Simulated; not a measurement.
**SrHfO3: single-point calculation**

- system: SrHfO3 (Pm-3m, 5 atoms in the cell)
- method: DFT PBEsol, scalar-relativistic, plane waves, PAW, no spin polarisation

It belongs to a series of runs on one base structure; here: states of the whole zone by energy, transport at constant relaxation time. Figures and captions count atoms from 1; the log counts them from 0 in places.

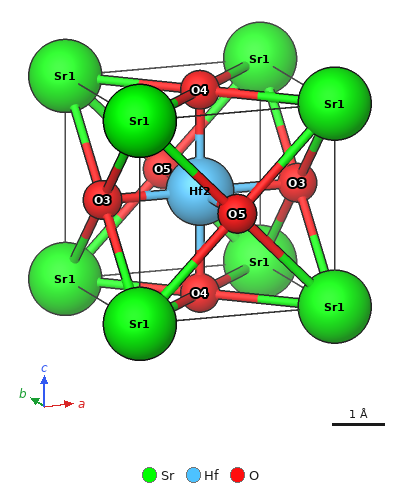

Fig. 1: The input geometry (ball-and-stick view of the cell of the calculation, seen slightly off an axis; atoms are numbered from 1 in the order of the input).

Input file
```yaml
crystal:
  lattice:
    - [4.0690007951, 0.0, 0.0]
    - [0.0, 4.0690007951, 0.0]
    - [0.0, 0.0, 4.0690007951]
  atoms:
    - { symbol: Sr, position: [0.0, 0.0, 0.0] }
    - { symbol: Hf, position: [0.5, 0.5, 0.5] }
    - { symbol: O, position: [0.0, 0.5, 0.5] }
    - { symbol: O, position: [0.5, 0.5, 0.0] }
    - { symbol: O, position: [0.5, 0.0, 0.5] }
basis:
  ecutwfc: 420
  ecutrho_ratio: 4
kpoints:
  mp_grid: { grid: [8, 8, 8] }
hamiltonian:
  xc: pbesol
scf:
  occupations: { method: gaussian, width: 0.05 }
output:
  forces: true
  stress: true
  eigenvalues: true
  states_by_energy: { minimum_broadening: 0.05 }
```

Run on 8 threads of Arm Neoverse V1, 24 GiB of memory available, shared host.

Command:
```bash
dft run input.yaml --threads 8 --pin off --max-ram 15360MiB --backend cpu --events-out ev --progress --plain --runs-dir out
```

The program's output
```
Engine: dft, aarch64-unknown-linux-gnu
Pseudopotentials: kind: paw
Pseudopotential: Sr, paw, valence charge 10, recommended cutoff 420 eV (normal), Sr.paw
Pseudopotential: Hf, paw, valence charge 26, recommended cutoff 420 eV (normal), Hf.paw
Pseudopotential: O, paw, valence charge 6, recommended cutoff 420 eV (normal), O.paw
Functional definition: PBEsol
  exchange = pbesol_x
  correlation = pbesol_c
Crystal: 5 atoms, lattice volume = 67.370 Å³
Basis set: ecut = 420 eV, 1357 PW (Γ), exchange–correlation on 60×60×60 points (8 copies of the dense FFT grid, shifted against one another)
Bands: 33, of which v1, the nominal top of the filled ones, is band 27 counted from 1 (26 counted from 0)
Symmetry: 48 space group operations
Space group: Pm-3m (ITA 221), of the structure as read, at distance tolerance 4.1e-5 Å
k-points: 35 of 512
Non-local potential: Sr, projectors of the file, l = 0: 3, l = 1: 2, l = 2: 2
Non-local potential: Hf, projectors of the file, l = 0: 3, l = 1: 2, l = 2: 2, l = 3: 3
Non-local potential: O, projectors of the file, l = 0: 2, l = 1: 2, l = 2: 1
PAW form: soft (Blöchl's): semilocal exchange-correlation on the pseudo side does not see the compensation charge
PAW frozen core: Sr, regenerated for the run's functional, and the local potential with it (the file was generated under x = pbe(κ = 0.804, μ = 0.2195149727645171), c = pbe(β = 0.06672455060314922))
PAW frozen core: Hf, regenerated for the run's functional, and the local potential with it (the file was generated under x = pbe(κ = 0.804, μ = 0.2195149727645171), c = pbe(β = 0.06672455060314922))
PAW frozen core: O, regenerated for the run's functional, and the local potential with it (the file was generated under x = pbe(κ = 0.804, μ = 0.2195149727645171), c = pbe(β = 0.06672455060314922))
PAW one-centre angular grid: Sr, 110 points (default); XC on 64 Gauss nodes
PAW one-centre angular grid: Hf, 590 points (default); XC on 64 Gauss nodes
PAW one-centre angular grid: O, 110 points (default); XC on 64 Gauss nodes
Initial density: superposition of atomic densities (neutral atoms: chi_scale 0, normalization atom), corrected by the library's trained network
Initial wavefunctions: pseudopotential atomic-orbital guess
Functional: x = pbesol(κ = 0.804, μ = 0.12345679012345678), c = pbesol(β = 0.046)
SCF iter   1: F=—  HF=-20781.993062 eV  |F-HF|=—  |Δ(HF+E_count)|=         —  Δρ=1.64e-2  dr2=1.50e-1  ethr=1.77e-3  ⟨swp⟩=7.6  Hψ=5122  notcnv=0  defer=2
preconditioner: auto → Resta (q_TF=auto, 2.630 Å⁻¹)  ε∞=4.5  [insulator: Δε(μ)=3.497 eV  Ē_g=17.036 eV  σ=0.050 eV  W_gap=1.00  n_scr=18 (ndim 8)  ℏωp=32.0 eV  f_vac=0.014  D(μ)=0.00/eV (n_scr^D=0)  ε∞_Penn≈4.5]
SCF iter   2: F=—  HF=-20781.954778 eV  |F-HF|=—  |Δ(HF+E_count)|=   3.83e-2  Δρ=2.76e-3  dr2=1.93e-3  ethr=2.79e-4  ⟨swp⟩=2.3  Hψ=2246  notcnv=0  defer=57
SCF iter   3: F=—  HF=-20781.954588 eV  |F-HF|=—  |Δ(HF+E_count)|=   1.91e-4  Δρ=1.22e-3  dr2=6.44e-4  ethr=3.57e-6  ⟨swp⟩=2.0  Hψ=1865  notcnv=0  defer=57
SCF iter   4: F=—  HF=-20781.954616 eV  |F-HF|=—  |Δ(HF+E_count)|=   2.89e-5  Δρ=6.15e-4  dr2=1.60e-4  ethr=1.19e-6  ⟨swp⟩=2.6  Hψ=1924  notcnv=0  defer=57
SCF iter   5: F=—  HF=-20781.954603 eV  |F-HF|=—  |Δ(HF+E_count)|=   1.39e-5  Δρ=1.17e-4  dr2=6.30e-6  ethr=2.97e-7  ⟨swp⟩=2.8  Hψ=2157  notcnv=0  defer=57
SCF iter   6: F=—  HF=-20781.954630 eV  |F-HF|=—  |Δ(HF+E_count)|=   2.71e-5  Δρ=3.48e-5  dr2=9.65e-7  ethr=1.17e-8  ⟨swp⟩=2.0  Hψ=2025  notcnv=0  defer=57
SCF iter   7: F=-20781.954630 eV  HF=-20781.954630 eV  |F-HF|=1.09e-9  |Δ(HF+E_count)|=   5.75e-8  Δρ=5.39e-6  dr2=1.94e-8  ethr=1.85e-10  ⟨swp⟩=9.3  Hψ=6128  notcnv=0
SCF 1 converged in 7 iterations: F = -20781.954630 eV  dr2 = 1.94e-8
  greatest PAW one-centre occupation: 0.999 electrons in one spin orbital (limit 2), on the Hf atom at site 1 (counted from 0), in its partial waves of l = 0
```

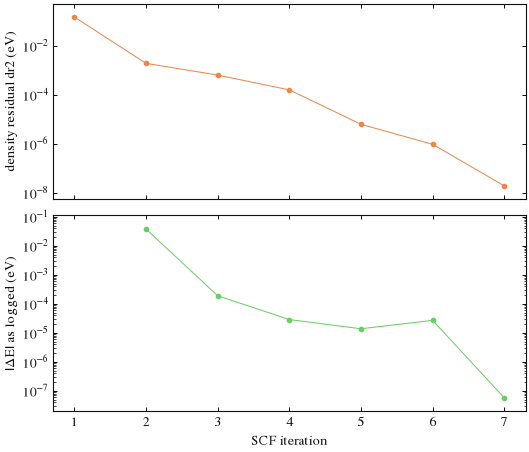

Fig. 2: Convergence of the self-consistent field: density residual dr2 and size of the energy change against the SCF iteration. The residual falls at every step.

```
NSCF: frozen V_eff on 8 k-points
SCF converged after 7 iterations
Free energy (F): -20781.954630 eV
Harris-Foulkes:  -20781.954630 eV  (|F-HF|=1.09e-9)
Internal energy: -20781.954630 eV  (E = F + TS)
E sigma→0 (E₀):  -20781.954630 eV
Fermi energy:    13.198023 eV
--- Per-component energies (eV) ---
  E_band       = -95.903172
  E_kinetic    = 1196.834664
  E_local      = -8163.927707  (includes V_loc(G=0)·N_el)
  E_nonlocal   = -887.855745
  E_hartree    = 3601.581433
  E_xc         = -690.825445
  E_vxc        = -711.782021  (∫ρ·V_xc dr)
  E_paw        = -9910.771755  (= ΣΔE_a)
  E_vpaw       = 1267.655885  (= ΣTr[D̂ρ^β])
  E_aug_tail   = 0.007422  (compensation charges beyond the density's cutoff)
  E_ewald      = -5928.488800
  E_core_change = 1.491303  (= ΣΔE_core)
  E_smearing   = -0.000000  (= −TS)
  E_closure    = -0.000000  (closes the sum)
  Σ components = -20781.954630   (vs F -20781.954630, Δ=0.00e0)
--- Forces (eV/Å), atoms counted from 1 ---
  atom   1  Sr    -0.00000000     0.00000000     0.00000000
  atom   2  Hf     0.00000000     0.00000000     0.00000000
  atom   3  O      0.00000000     0.00000000     0.00000000
  atom   4  O      0.00000000    -0.00000000     0.00000000
  atom   5  O     -0.00000000    -0.00000000    -0.00000000
  max |Σ_I F_I| component: 1.00e-28 eV/Å
--- Stress (GPa, compression-positive) ---
        4.896381      -0.000000       0.000000
       -0.000000       4.896381       0.000000
        0.000000       0.000000       4.896381
  P = ⅓ Tr σ = 4.8964 GPa (48.964 kbar)
--- Band table (eV; the first three rows and the last of 35) ---
  k-point 0: bands = ["-48.0402", "-21.7316", "-16.9673", "-16.9673", "-16.9673", "-5.6633", "-4.9522", "-4.9522", "-3.7221", "-3.7221", "-3.7221", "2.1110", "2.1110", "2.1110", "2.1614", "2.1614", "2.1614", "2.1721", "9.3071", "9.3071", "9.3071", "10.2988", "10.2988", "10.2988", "11.1895", "11.1895", "11.1895", "15.0813", "15.0813", "15.0813", "16.0820", "16.3150", "16.3150"]
  k-point 1: bands = ["-48.0401", "-21.7301", "-16.9945", "-16.9663", "-16.9663", "-5.6606", "-4.9480", "-4.8850", "-3.7188", "-3.7188", "-3.6373", "2.1118", "2.1118", "2.1229", "2.1610", "2.1633", "2.1633", "2.1720", "9.0939", "9.2750", "9.2750", "10.1292", "10.1292", "10.1798", "10.6518", "11.1353", "11.1353", "15.1527", "15.4874", "15.4874", "16.4255", "16.5506", "16.5651"]
  k-point 2: bands = ["-48.0398", "-21.7265", "-17.0592", "-16.9639", "-16.9639", "-5.7302", "-4.9379", "-4.6018", "-3.7108", "-3.7108", "-3.4593", "2.1134", "2.1134", "2.1591", "2.1597", "2.1682", "2.1682", "2.1715", "8.4235", "9.2005", "9.2005", "9.7324", "9.7546", "9.7546", "9.9178", "11.0545", "11.0545", "15.3445", "16.4541", "16.4541", "17.0309", "17.1662", "17.4200"]
  k-point 34: bands = ["-48.0377", "-21.6971", "-17.1394", "-17.1394", "-17.1394", "-4.0281", "-4.0281", "-4.0281", "-3.9071", "-3.9071", "-3.9071", "2.1695", "2.1871", "2.1871", "2.1871", "2.2696", "2.2696", "2.2696", "6.7833", "7.2985", "7.2985", "7.7010", "7.7010", "7.7010", "11.3147", "11.3147", "11.3147", "17.6185", "17.6185", "17.6185", "19.8306", "19.8306", "19.8306"]
```

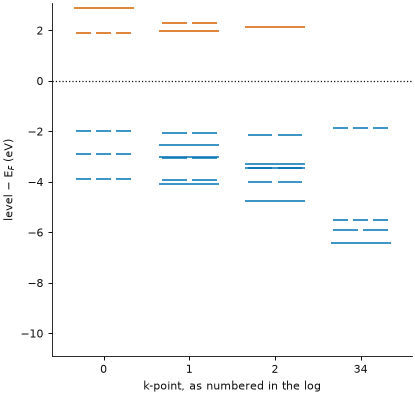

Fig. 3: Kohn–Sham levels near the Fermi level (dotted) at the few k-points that the log prints; levels within 0.02 eV of each other stand side by side. Among these points the highest filled and lowest empty levels are 3.77 eV apart, which is the gap on the mesh.

Results in brief

| quantity | value |
| --- | --- |
| outcome | converged |
| space group (tolerance 0.01 Å) | Pm-3m (221) |
| electrons treated | 54 |
| free energy | −20781.9546 eV |
| Fermi energy | 13.198 eV |
| gap on the k-point mesh | 3.77 eV |
| pressure | 4.90 GPa |
| largest force (length of the vector) | under 0.001 eV/Å |
| wall time | 41 s (CPU time 5.2 min) |
| peak memory | 1.2 GiB |

Remarks

Spin–orbit coupling is left out, which matters for Hf.
